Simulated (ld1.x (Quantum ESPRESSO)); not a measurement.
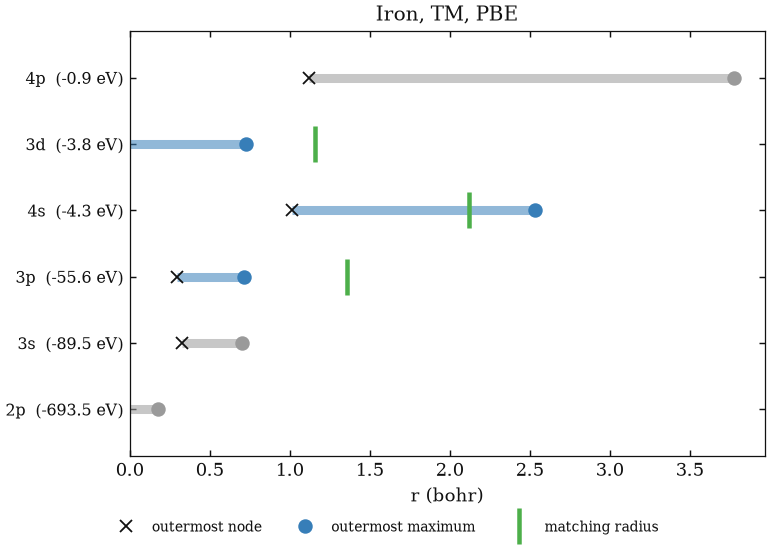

Fig. 1: Outer shells of the all-electron reference atom: each bar runs from the outermost node (or the nucleus) to the outermost maximum of u(r); the tick is the radius chosen for the pseudo-wave. Shells without a tick have no pseudo-wave of their own. Levels, nodes and maxima are from ld1.x, scalar-relativistic.

- Radii against the shells: 3p: 1.36 bohr, outside the maximum; 4s: 2.12 bohr, between node and maximum; 3d: 1.16 bohr, outside the maximum.

# Fe: pseudopotential generation (part 1 of 2)

- system: iron (Fe, Z = 26), core [Ne] 3s2, reference valence 3p6 3d7 4s1 4p0, valence charge 14.
- method: TM potential, PBE, fully relativistic, made with ld1.x (Quantum ESPRESSO) 7.5

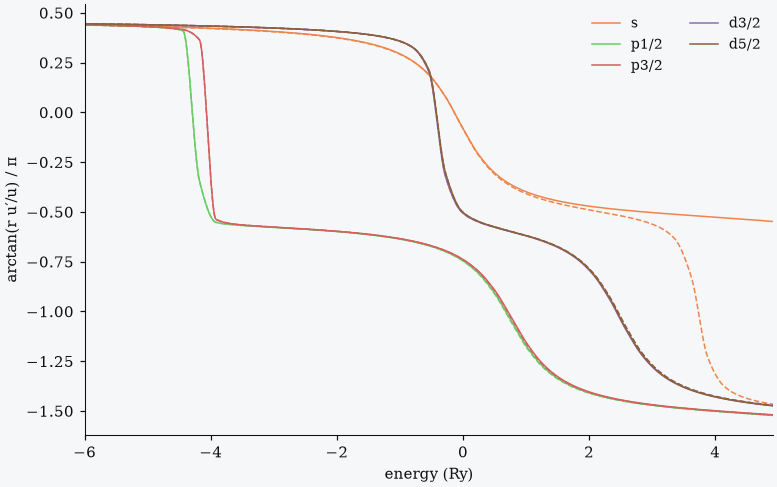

Fig. 2: Unwrapped phase arctan(r u′/u) in units of π against energy, all-electron (solid) and pseudo (dashed); the pseudo phase is matched to the all-electron one at the reference energy. Here u = r R(r). A near-vertical step is a level narrower than the spacing of the points behind the curves.

- Range over which the phases agree within 0.05 rad: s: up to about 1.8 Ry; p1/2: over the whole range drawn; p3/2: over the whole range drawn; d3/2: over the whole range drawn; d5/2: over the whole range drawn.
- Ghost states: Going away from the reference energies, the phases part by more than π/2 in: s at about 3.8 Ry (above its reference energy, pseudo phase lower). Such a step is either a state that only one of the two atoms has or an ordinary level shifted in energy. The separate test gives: ghost state below the valence levels: s at -240.5 eV. The bound ghosts lie below the range of the plot.

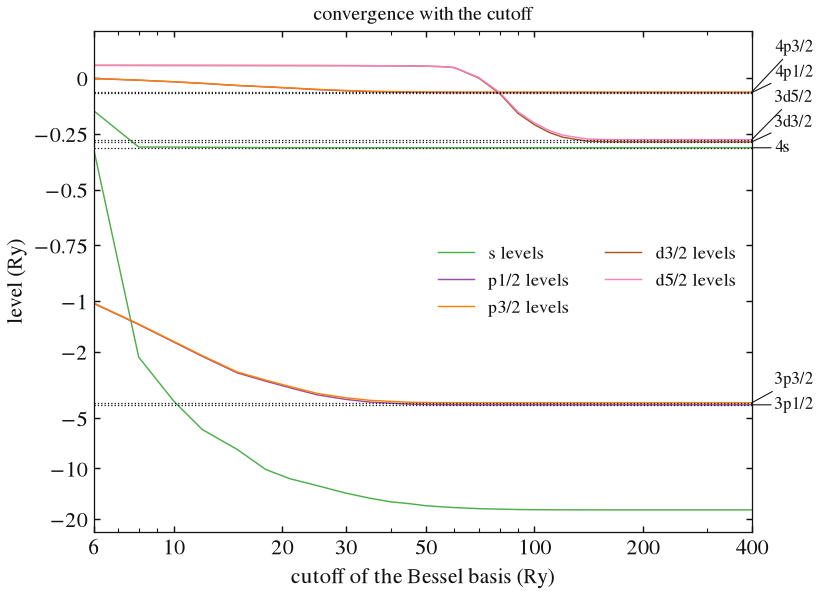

Fig. 3: The pseudo-atom Hamiltonian at the reference potential is diagonalised in spherical Bessel functions (20 bohr box) up to the cutoff. Curves: the lowest levels of each channel that holds a bound state. Dotted lines: the all-electron valence levels.

- Ghost states: ghost state below the valence levels: s at -240.5 eV. A ghost is a state of the pseudo-atom that lies below a valence level of its channel, or is bound in a channel without one, and matches no all-electron valence level; bound levels above the valence ones can be real empty states. In Ry: s -17.68.
- Onset of the ghost: the lowest s curve lies clearly below the lowest valence level of its channel from about 8 Ry on and ends at -17.68 Ry.
- All-electron valence levels: 4s: -0.31 Ry; 3p1/2: -4.2 Ry; 4p1/2: -0.07 Ry; 3p3/2: -4.1 Ry; 4p3/2: -0.06 Ry; 3d3/2: -0.29 Ry; 3d5/2: -0.28 Ry.

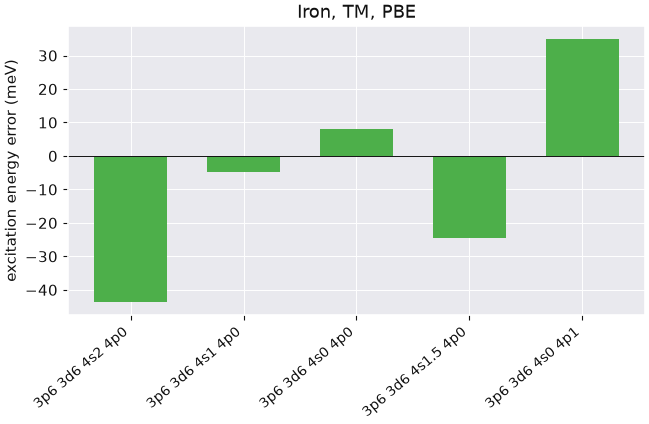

Fig. 4: Errors, all-electron minus pseudo, of the energies of valence configurations relative to the unpolarised reference 3p6 3d7 4s1 4p0. Not all tests gave a result: 2 of 7 tests not solved.

- Worst configuration: 3p6 3d6 4s2 4p0 (neutral): the error is -44 meV on an all-electron energy of +0.79 eV relative to the reference, or 5.5 %.
- Configurations within 10 meV and within 50 meV: 2 and 5 of 5. The potential isn't sound: its ghost test gives ghost state below the valence levels: s at -240.5 eV.

Input and output of the run follow.

Input file:
```
 &input
   title='Fe', zed=26., rel=2, dft='PBE', iswitch=3,
   config='[Ar] 3d7 4s1 4p0', rel_dist='average',
   nld=5, rlderiv=2.30, eminld=-6.0, emaxld=5.0, deld=0.02
 /
 &inputp
   pseudotype=2, tm=.true., lloc=-1, rcloc=0.86,
   nlcc=.true., new_core_ps=.true., rcore=0.75,
   file_pseudopw='Fe.UPF', file_wfcaegen='ae.wfc', file_wfcncgen='nc.wfc', file_beta='beta', file_chi='chi'
 /
3
4S  1  0   1.00   0.00  2.12  2.12  0.0
3P  2  1   6.00   0.00  1.36  1.36  0.0
3D  3  2   7.00   0.00  1.16  1.16  0.0
 &test
   configts(1)='3p6 3d7 4s1 4p0'
 /
```

Input of the test run:
```
 &input
   title='Fe', zed=26., rel=2, dft='PBE', iswitch=2,
   config='[Ar] 3d7 4s1 4p0', rel_dist='average'
 /
 &test
   file_pseudo='Fe.UPF', nconf=8,
   configts(1)='3p6 3d7 4s1 4p0',
   configts(2)='3p6 3d6 4s2 4p0',
   configts(3)='3p6 3d6 4s1 4p0',
   configts(4)='3p6 3d6 4s0 4p0',
   configts(5)='3p6 3d6 4s1.5 4p0',
   configts(6)='3p6 3d6 4s0 4p1',
   configts(7)='3p6 3d5 4s2 4p0',
   configts(8)='3p6 3d5 4s2 4p1'
 /
```

Run as:
```bash
ld1.x < Fe.in > Fe.out
```

The program's output:
```
     Program LD1 v.7.5
 classical turning point too close to mesh           3           2           2
 classical turning point too close to mesh           3           2          -3
 classical turning point too close to mesh           4           1           1
 classical turning point too close to mesh           4           1          -2
     --------------------------- All-electron run ----------------------------

     Fe
     dirac relativistic calculation

     atomic number is 26.00
     dft =PBE   lsd =0 sic =0 latt =0  beta=0.20 tr2=1.0E-14
     Exchange-correlation= PBE
                           (   1   4   3   4   0   0   0)
     mesh =1191 r(mesh) = 101.18024 a.u. xmin = -7.00 dx = 0.01250
     1 Ry =  13.60569312 eV, c = 137.03599908

     n l j   nl                  e(Ry)          e(Ha)          e(eV)
     Spin orbit split results
     1 0 0.5 1S 1( 2.00)      -513.9733      -256.9867     -6992.9634
     2 0 0.5 2S 1( 2.00)       -59.8611       -29.9306      -814.4519
     2 1 0.5 2P 1( 2.00)       -51.5670       -25.7835      -701.6048
     2 1 1.5 2P 1( 4.00)       -50.6493       -25.3246      -689.1186
     3 0 0.5 3S 1( 2.00)        -6.5752        -3.2876       -89.4595
     3 1 0.5 3P 1( 2.00)        -4.1637        -2.0818       -56.6499
     3 1 1.5 3P 1( 4.00)        -4.0520        -2.0260       -55.1305
     3 2 1.5 3D 1( 2.80)        -0.2864        -0.1432        -3.8969
     3 2 2.5 3D 1( 4.20)        -0.2764        -0.1382        -3.7610
     4 0 0.5 4S 1( 1.00)        -0.3127        -0.1564        -4.2547
     4 1 0.5 4P 1( 0.00)        -0.0652        -0.0326        -0.8874
     4 1 1.5 4P 1( 0.00)        -0.0631        -0.0315        -0.8582
     Averaged results
     1 0     1S 1( 2.00)      -513.9733      -256.9867     -6992.9634
     2 0     2S 1( 2.00)       -59.8611       -29.9306      -814.4519
     2 1     2P 1( 6.00)       -50.9552       -25.4776      -693.2807
     3 0     3S 1( 2.00)        -6.5752        -3.2876       -89.4595
     3 1     3P 1( 6.00)        -4.0892        -2.0446       -55.6369
     3 2     3D 1( 7.00)        -0.2804        -0.1402        -3.8153
     4 0     4S 1( 1.00)        -0.3127        -0.1564        -4.2547
     4 1     4P 1( 0.00)        -0.0638        -0.0319        -0.8679

     final scf error:  7.4E-15 reached in  27 iterations

     Etot =   -2545.012316 Ry,   -1272.506158 Ha,  -34626.656570 eV

     Ekin =    2580.330049 Ry,    1290.165025 Ha,   35107.178805 eV
     Encl =   -6098.633586 Ry,   -3049.316793 Ha,  -82976.137038 eV
     Eh   =    1084.847499 Ry,     542.423750 Ha,   14760.102158 eV
     Exc  =    -111.556279 Ry,     -55.778139 Ha,   -1517.800495 eV

     normalization and overlap integrals

     s(1S/1S) =  1.000000  <r> =   0.0585  <r2> =    0.0046  r(max) =   0.0385
     s(2S/2S) =  1.000000  <r> =   0.2667  <r2> =    0.0841  r(max) =   0.2213
     s(2P/2P) =  1.000000  <r> =   0.2334  <r2> =    0.0671  r(max) =   0.1790
     s(2P/2P) =  1.000000  <r> =   0.2364  <r2> =    0.0687  r(max) =   0.1812
     s(3S/3S) =  1.000000  <r> =   0.8142  <r2> =    0.7666  r(max) =   0.6990
     s(3P/3P) =  1.000000  <r> =   0.8583  <r2> =    0.8716  r(max) =   0.7078
     s(3P/3P) =  1.000000  <r> =   0.8681  <r2> =    0.8916  r(max) =   0.7167
     s(3D/3D) =  1.000000  <r> =   1.2673  <r2> =    2.3073  r(max) =   0.7257
     s(3D/3D) =  1.000000  <r> =   1.2793  <r2> =    2.3580  r(max) =   0.7257
     s(4S/4S) =  1.000000  <r> =   3.2053  <r2> =   12.0784  r(max) =   2.5330
     s(4P/4P) =  1.000000  <r> =   5.1335  <r2> =   32.2034  r(max) =   3.7318
     s(4P/4P) =  1.000000  <r> =   5.2008  <r2> =   33.0453  r(max) =   3.7788

     ------------------------ End of All-electron run ------------------------

     --------------------- Generating NC pseudopotential ---------------------

      Generating local potential from pseudized AE potential:
      Matching radius rcloc =   0.8600

      Local pseudo, rcloc= 0.854 Estimated cut-off energy=    33.96 Ry

      Computing core charge for nlcc:

       r > 0.75 : true rho core
      Core charge pseudized with two Bessel functions
      Integrated core pseudo-charge :   2.73

     Fully relativistic calculation: |psi|^2

     Wfc 4S LC norm =  0.99997468 SC norm =  0.00002270 missing  0.00000262

     Wfc 3P LC norm =  0.99969588 SC norm =  0.00030410 missing  0.00000003

     Wfc 3P LC norm =  0.99970131 SC norm =  0.00029861 missing  0.00000008

     Wfc 3D LC norm =  0.99982863 SC norm =  0.00017136 missing  0.00000001

     Wfc 3D LC norm =  0.99983048 SC norm =  0.00016737 missing  0.00000215

      Wfc   4S  rcut= 2.100  Using Troullier-Martins method

      Wfc   3P  rcut= 1.373  Using Troullier-Martins method

      Wfc   3P  rcut= 1.373  Using Troullier-Martins method

      Wfc   3D  rcut= 1.152  Using Troullier-Martins method

      Wfc   3D  rcut= 1.152  Using Troullier-Martins method

     ------------------- End of pseudopotential generation -------------------

 classical turning point too close to mesh           3           2           2
 classical turning point too close to mesh           3           2          -3
 classical turning point too close to mesh           4           1           1
 classical turning point too close to mesh           4           1          -2
     --------------------------- All-electron run ----------------------------

     Fe
     dirac relativistic calculation

     atomic number is 26.00
     dft =PBE   lsd =0 sic =0 latt =0  beta=0.20 tr2=1.0E-14
     Exchange-correlation= PBE
                           (   1   4   3   4   0   0   0)
     mesh =1191 r(mesh) = 101.18024 a.u. xmin = -7.00 dx = 0.01250
     1 Ry =  13.60569312 eV, c = 137.03599908

     n l j   nl                  e(Ry)          e(Ha)          e(eV)
     Spin orbit split results
     1 0 0.5 1S 1( 2.00)      -513.9733      -256.9867     -6992.9634
     2 0 0.5 2S 1( 2.00)       -59.8611       -29.9306      -814.4519
     2 1 0.5 2P 1( 2.00)       -51.5670       -25.7835      -701.6048
     2 1 1.5 2P 1( 4.00)       -50.6493       -25.3246      -689.1186
     3 0 0.5 3S 1( 2.00)        -6.5752        -3.2876       -89.4595
     3 1 0.5 3P 1( 2.00)        -4.1637        -2.0818       -56.6499
     3 1 1.5 3P 1( 4.00)        -4.0520        -2.0260       -55.1305
     3 2 1.5 3D 1( 2.80)        -0.2864        -0.1432        -3.8969
     3 2 2.5 3D 1( 4.20)        -0.2764        -0.1382        -3.7610
     4 0 0.5 4S 1( 1.00)        -0.3127        -0.1564        -4.2547
     4 1 0.5 4P 1( 0.00)        -0.0652        -0.0326        -0.8874
     4 1 1.5 4P 1( 0.00)        -0.0631        -0.0315        -0.8582
     Averaged results
     1 0     1S 1( 2.00)      -513.9733      -256.9867     -6992.9634
     2 0     2S 1( 2.00)       -59.8611       -29.9306      -814.4519
     2 1     2P 1( 6.00)       -50.9552       -25.4776      -693.2807
     3 0     3S 1( 2.00)        -6.5752        -3.2876       -89.4595
     3 1     3P 1( 6.00)        -4.0892        -2.0446       -55.6369
     3 2     3D 1( 7.00)        -0.2804        -0.1402        -3.8153
     4 0     4S 1( 1.00)        -0.3127        -0.1564        -4.2547
     4 1     4P 1( 0.00)        -0.0638        -0.0319        -0.8679

     final scf error:  7.4E-15 reached in  27 iterations

     Etot =   -2545.012316 Ry,   -1272.506158 Ha,  -34626.656570 eV

     Ekin =    2580.330049 Ry,    1290.165025 Ha,   35107.178805 eV
     Encl =   -6098.633586 Ry,   -3049.316793 Ha,  -82976.137038 eV
     Eh   =    1084.847499 Ry,     542.423750 Ha,   14760.102158 eV
     Exc  =    -111.556279 Ry,     -55.778139 Ha,   -1517.800495 eV

     normalization and overlap integrals

     s(1S/1S) =  1.000000  <r> =   0.0585  <r2> =    0.0046  r(max) =   0.0385
     s(2S/2S) =  1.000000  <r> =   0.2667  <r2> =    0.0841  r(max) =   0.2213
     s(2P/2P) =  1.000000  <r> =   0.2334  <r2> =    0.0671  r(max) =   0.1790
     s(2P/2P) =  1.000000  <r> =   0.2364  <r2> =    0.0687  r(max) =   0.1812
     s(3S/3S) =  1.000000  <r> =   0.8142  <r2> =    0.7666  r(max) =   0.6990
     s(3P/3P) =  1.000000  <r> =   0.8583  <r2> =    0.8716  r(max) =   0.7078
     s(3P/3P) =  1.000000  <r> =   0.8681  <r2> =    0.8916  r(max) =   0.7167
     s(3D/3D) =  1.000000  <r> =   1.2673  <r2> =    2.3073  r(max) =   0.7257
     s(3D/3D) =  1.000000  <r> =   1.2793  <r2> =    2.3580  r(max) =   0.7257
     s(4S/4S) =  1.000000  <r> =   3.2053  <r2> =   12.0784  r(max) =   2.5330
     s(4P/4P) =  1.000000  <r> =   5.1335  <r2> =   32.2034  r(max) =   3.7318
     s(4P/4P) =  1.000000  <r> =   5.2008  <r2> =   33.0453  r(max) =   3.7788

     ------------------------ End of All-electron run ------------------------

     Computing logarithmic derivative in   2.30637
     Computing logarithmic derivative in   2.30637
     Computing the partial wave expansion
     R is outside the sphere for l=    0 j= 0.50
     R is outside the sphere for l=    1 j= 0.50
     R is outside the sphere for l=    1 j= 1.50
     R is outside the sphere for l=    2 j= 1.50
     R is outside the sphere for l=    2 j= 2.50

     ---------------------- Testing the pseudopotential ----------------------

     Fe
     dirac relativistic calculation

     atomic number is 26.00   valence charge is 14.00
     dft =PBE   lsd =0 sic =0 latt =0  beta=0.20 tr2=1.0E-14
     mesh =1191 r(mesh) = 101.18024 xmin = -7.00 dx = 0.01250

     n l  j  nl             e AE (Ry)       e PS (Ry)    De AE-PS (Ry)
     2 1 0.5 3P   1( 2.00)       -4.16369       -4.16369       -0.00000
     2 1 1.5 3P   1( 4.00)       -4.05201       -4.05202        0.00001
     3 2 1.5 3D   1( 2.80)       -0.28641       -0.28637       -0.00005
     3 2 2.5 3D   1( 4.20)       -0.27643       -0.27645        0.00003
     1 0 0.5 4S   1( 1.00)       -0.31271       -0.31271        0.00000
     3 1 0.5 4P   1( 0.00)       -0.06522       -0.06564        0.00042
     3 1 1.5 4P   1( 0.00)       -0.06308       -0.06351        0.00043

     eps = 1.7E-15  iter =  9

     Etot =   -2545.012316 Ry,   -1272.506158 Ha,  -34626.656570 eV
     Etotps =  -183.025861 Ry,     -91.512931 Ha,   -2490.193705 eV

     Ekin =     125.025554 Ry,      62.512777 Ha,    1701.059322 eV
     Encl =    -439.217563 Ry,    -219.608781 Ha,   -5975.859372 eV
     Ehrt =     157.220043 Ry,      78.610022 Ha,    2139.087661 eV
     Ecxc =     -28.304534 Ry,     -14.152267 Ha,    -385.102805 eV
     (Ecc =      -3.844744 Ry,      -1.922372 Ha,     -52.310408 eV)
     Epseu=       2.250638 Ry,       1.125319 Ha,      30.621489 eV

     ---------------------- End of pseudopotential test ----------------------
```

Output of the test run (extracts):
```
     ---------------------- Testing the pseudopotential ----------------------

     Fe
     dirac relativistic calculation

     atomic number is 26.00   valence charge is 14.00
     dft =PBE   lsd =0 sic =0 latt =0  beta=0.20 tr2=1.0E-14
     mesh =1191 r(mesh) = 101.18024 xmin = -7.00 dx = 0.01250

     n l  j  nl             e AE (Ry)       e PS (Ry)    De AE-PS (Ry)
     2 1 0.5 3P   1( 2.00)       -4.16369       -4.16369       -0.00000
     2 1 1.5 3P   1( 4.00)       -4.05201       -4.05202        0.00001
     3 2 1.5 3D   1( 2.80)       -0.28641       -0.28637       -0.00005
     3 2 2.5 3D   1( 4.20)       -0.27643       -0.27645        0.00003
     1 0 0.5 4S   1( 1.00)       -0.31271       -0.31271        0.00000
     3 1 0.5 4P   1( 0.00)       -0.06522       -0.06564        0.00042
     3 1 1.5 4P   1( 0.00)       -0.06308       -0.06351        0.00043

     eps = 5.2E-15  iter =  9

     Etot =   -2545.012316 Ry,   -1272.506158 Ha,  -34626.656570 eV
     Etotps =  -183.025861 Ry,     -91.512930 Ha,   -2490.193692 eV

     Ekin =     125.025556 Ry,      62.512778 Ha,    1701.059343 eV
     Encl =    -439.217563 Ry,    -219.608781 Ha,   -5975.859375 eV
     Ehrt =     157.220043 Ry,      78.610021 Ha,    2139.087656 eV
     Ecxc =     -28.304534 Ry,     -14.152267 Ha,    -385.102805 eV
     (Ecc =      -3.844744 Ry,      -1.922372 Ha,     -52.310408 eV)
     Epseu=       2.250638 Ry,       1.125319 Ha,      30.621489 eV

     ---------------------- End of pseudopotential test ----------------------

     ---------------------- Testing the pseudopotential ----------------------

     Fe
     dirac relativistic calculation

     atomic number is 26.00   valence charge is 14.00
     dft =PBE   lsd =0 sic =0 latt =0  beta=0.20 tr2=1.0E-14
     mesh =1191 r(mesh) = 101.18024 xmin = -7.00 dx = 0.01250

     n l  j  nl             e AE (Ry)       e PS (Ry)    De AE-PS (Ry)
     2 1 0.5 3P   1( 2.00)       -4.48799       -4.49682        0.00883  !
     2 1 1.5 3P   1( 4.00)       -4.37466       -4.38332        0.00867  !
     3 2 1.5 3D   1( 2.40)       -0.55832       -0.56312        0.00480
     3 2 2.5 3D   1( 3.60)       -0.54715       -0.55198        0.00483
     1 0 0.5 4S   1( 2.00)       -0.38890       -0.38630       -0.00261
     3 1 0.5 4P   1( 0.00)       -0.09956       -0.10069        0.00114
     3 1 1.5 4P   1( 0.00)       -0.09637       -0.09754        0.00117

     eps = 7.1E-15  iter = 14

     Etot =   -2544.954159 Ry,   -1272.477080 Ha,  -34625.865304 eV
     Etotps =  -182.964502 Ry,     -91.482251 Ha,   -2489.358865 eV
     dEtot_ae =       0.058157 Ry
     dEtot_ps =       0.061359 Ry,   Delta E=      -0.003202 Ry

     Ekin =     121.754125 Ry,      60.877062 Ha,    1656.549260 eV
     Encl =    -433.527384 Ry,    -216.763692 Ha,   -5898.440552 eV
     Ehrt =     153.214987 Ry,      76.607494 Ha,    2084.596095 eV
     Ecxc =     -27.849696 Ry,     -13.924848 Ha,    -378.914422 eV
     (Ecc =      -3.844744 Ry,      -1.922372 Ha,     -52.310408 eV)
     Epseu=       3.443467 Ry,       1.721733 Ha,      46.850753 eV

     ---------------------- End of pseudopotential test ----------------------
```

(Continued in part 2.) Outcome of the run: generated, with a ghost state.

Cost: the run behind this took 2.5 s of wall time on one thread (processor not recorded).
